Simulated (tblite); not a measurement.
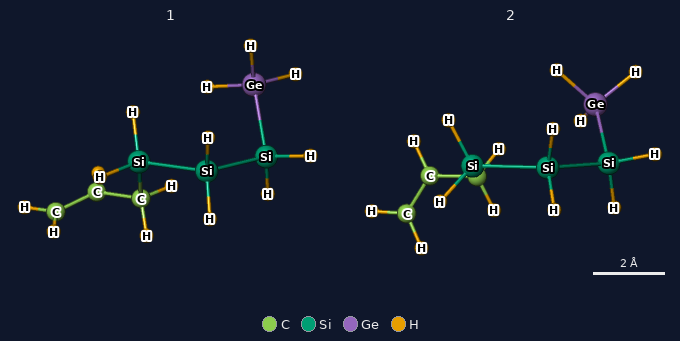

Two geometries of C3H14GeSi3, drawn at one scale. One is the start of a relaxation, the other its converged end. The picture is a ball-and-stick view, seen from a free direction.

All numbers below come from tblite 0.8.0, GFN2-xTB geometry optimisation, gas phase. 

> Which geometry has the lower energy?

Structure 2 is the relaxed one. Over 225 geometry steps the energy falls by 12.3 kcal/mol. The largest moves after the best rigid fit, 1.70 Å, are those of H atoms. Largest moves by element: H 1.70 Å, Ge 0.74 Å, C 0.65 Å, Si 0.51 Å. Near-neighbour distances that change, for instance: Si–Si 2.226 → 2.330 Å, Ge–H 1.558 → 1.503 Å, Ge–Si 2.314 → 2.343 Å, C–Si 1.888 → 1.917 Å. Among the angles between lasting bonds that change: Si–Ge–H 109.3° → 117.1°, H–Ge–H 109.7° → 102.2°, Si–Ge–H 109.0° → 116.2°. Among other motions, groups turn about Ge–Si by about 45°, Si–Si by about 40°, C–C by about 35°. The run took 2.6 s on 1 thread of Arm Neoverse V1 (shared host).
